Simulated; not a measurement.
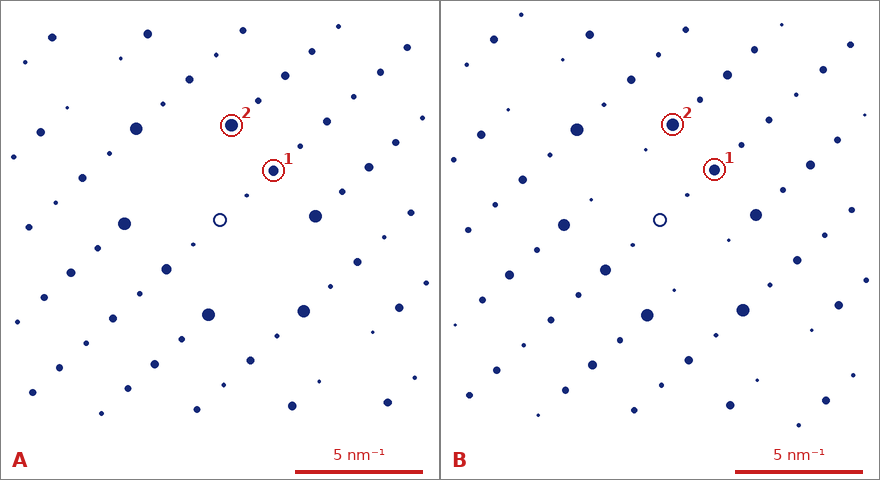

Kinematic electron diffraction patterns (200 kV, B = 0.5 Å², same scale) along [100] of the run's own cell, for the start and the end of one relaxation of ZrBiN with DFT r2SCAN, scalar-relativistic, plane waves, PAW. k mesh 10×10×6. The start is a generated model structure, and the relaxation ends in the nearest stationary point of its symmetry, not necessarily the ground state. Spot 1 is 0 0 -2 and spot 2 is 0 1 -2 in both.

Start structure:

```yaml
crystal:
  lattice:
    - [4.13317, 0.00000, 0.00000]
    - [0.00000, 4.13317, 0.00000]
    - [0.00000, 0.00000, 6.85353]
  atoms:
    - { symbol: Zr, position: [0.50000, 0.00000, 0.10889] }
    - { symbol: Zr, position: [0.00000, 0.50000, 0.89111] }
    - { symbol: Bi, position: [0.50000, 0.00000, 0.57172] }
    - { symbol: Bi, position: [0.00000, 0.50000, 0.42828] }
    - { symbol: N, position: [0.00000, 0.00000, 0.00000] }
    - { symbol: N, position: [0.50000, 0.50000, 0.00000] }
```

Which pattern belongs to the start structure, and which to the relaxed one?

Answer. B is the start: its cell gives d(1) = 3.427 Å, d(2) = 2.638 Å and an angle of 39.7°. A is the relaxed structure, with d(1) = 3.485 Å (+1.7 %), d(2) = 2.652 Å (+0.5 %) and 40.4°.

Name reflections whose intensity changes strongly on relaxation.

Answer. 0 0 4 goes from 8 to 15 % of the strongest spot.

Summarise the relaxation behind the change.

Answer. The volume changed by -0.5 % to 19.41 Å³ an atom; with the mean shift removed, the atoms moved by up to 0.05 Å relative to the cell; the space group stayed P4/nmm (No. 129); the free energy fell by 2.3 meV an atom. Relaxed cell: a = 4.088 Å, b = 4.088 Å, c = 6.969 Å, α = 90.00°, β = 90.00°, γ = 90.00°.

Run time: the r2SCAN cell relaxation behind this (6 atoms in its input) took 9.2 min of wall time on one thread of Arm Neoverse V2, with a peak memory of 0.84 GiB. Launch command: `dft run input.yaml --threads 1 --pin off --max-ram 2560MiB --backend cpu --events-out ev --progress --plain --runs-dir out`. The host was shared, and the program was a development build.
